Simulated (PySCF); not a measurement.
**LiO (lithium oxide) at UPBE/def2-TZVPPD**

Aim: the vertical doublet–quartet gap of LiO (lithium oxide) at UPBE/def2-TZVPPD, from 2 runs. The job is set up through a Python script.

Program for the calculation: PySCF 2.14.0.

5 further runs of the same task are left out: 2 that didn't finish, 3 set aside as unsound or not needed.

## (1) The molecule

LiO has 2 atoms, charge 0, and is taken as a doublet. As SMILES, `[Li][O]`. Geometry: a GFN2-xTB relaxation, a rough one for these elements and not checked as a minimum.

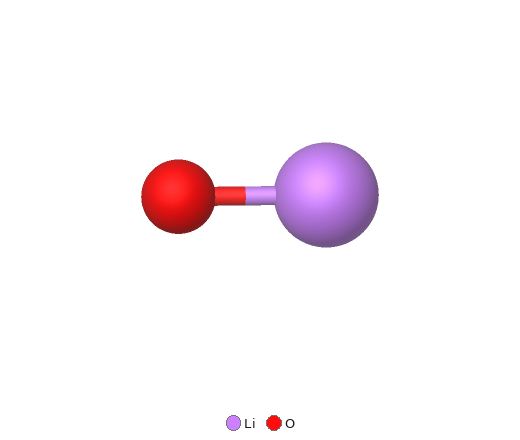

The structure, seen from a chosen angle (lithium purple, oxygen red).

## (2) The energy at UPBE/def2-TZVPPD

File mol.xyz:

```xyz
2

Li     0.000000     0.000000     0.000000
O      0.000000     0.000000     1.565800
```

File run.py:

```python
from pyscf import gto, dft

molecule = gto.Mole()
molecule.atom = 'mol.xyz'
molecule.max_memory = 1860
molecule.spin = 1
molecule.basis = 'def2-tzvppd'
molecule.verbose = 3
molecule.build()

calc0 = dft.UKS(molecule)
calc0.xc = 'pbe'
calc0.conv_tol = 1e-10
calc0.grids.level = 5
calc0.kernel()
if not calc0.converged:
    calc0 = calc0.newton().run(calc0.mo_coeff, calc0.mo_occ)

e_final = calc0.e_tot
print('E(%s) = %.9f' % ('PBE', e_final))
```

Started as:

```bash
OMP_NUM_THREADS=1 python run.py
```

Log:

```text
WARN: HOMO -0.401952326723382 >= LUMO -0.401952326723383

converged SCF energy = -82.6059615688119  <S^2> = 0.75292995  2S+1 = 2.0029278
E(PBE) = -82.605961569
```

Wall time 5.4 s (1 thread of Arm Neoverse V1, shared host); peak memory 0.3 GiB.

## (3) The quartet at the same level

File job.py:

```python
from pyscf import gto, dft

mol = gto.M(
    atom='''
Li     0.000000     0.000000     0.000000
O      0.000000     0.000000     2.958933
''',
    unit='bohr',
    spin=3,
    basis='def2-tzvppd',
    max_memory=1860,
    verbose=3,
)

mf = dft.UKS(mol, xc='pbe')
mf.conv_tol = 1e-10
mf.grids.level = 5
mf.kernel()
if not mf.converged:
    mf = mf.newton().run(mf.mo_coeff, mf.mo_occ)

etot = mf.e_tot
print(f'total energy: {etot:.8f} hartree')
```

Started as:

```bash
OMP_NUM_THREADS=1 python job.py
```

Log:

```text
WARN: HOMO -0.0911691920244309 >= LUMO -0.401952338493501

WARN: HOMO -0.0987981577973187 >= LUMO -0.373291862286522

WARN: HOMO -0.102451264652167 >= LUMO -0.332431177575538

WARN: HOMO -0.102128757236393 >= LUMO -0.341977558343951

WARN: HOMO -0.101375713861792 >= LUMO -0.341595680152602

WARN: HOMO -0.101496336752476 >= LUMO -0.341666681499609

WARN: HOMO -0.101506141605071 >= LUMO -0.341640095265455

WARN: HOMO -0.101502895426073 >= LUMO -0.341641724828148

WARN: HOMO -0.101503003267567 >= LUMO -0.341641304698881

converged SCF energy = -82.4409053960359  <S^2> = 3.7525027  2S+1 = 4.0012511
total energy: -82.44090540 hartree
```

Wall time 4.5 s (1 thread of Arm Neoverse V1, shared host); peak memory 0.3 GiB.

## (4) What came out

At UPBE/def2-TZVPPD:

| quantity | value |
| --- | --- |
| doublet: total energy | -82.60596 Eh |
| doublet: dipole moment | 5.99 D |
| doublet: HOMO energy (highest over α and β) | -4.62 eV |
| doublet: LUMO energy (lowest over α and β) | -3.84 eV |
| doublet: ⟨S²⟩ | 0.753 |
| quartet: total energy | -82.44091 Eh |
| quartet: dipole moment | 2.66 D |
| quartet: HOMO energy (highest over α and β) | -2.76 eV |
| quartet: ⟨S²⟩ | 3.753 |
| vertical energy of the quartet above the doublet | 4.491 eV |

At this shape the quartet lies 4.49 eV (104 kcal/mol) above the doublet.
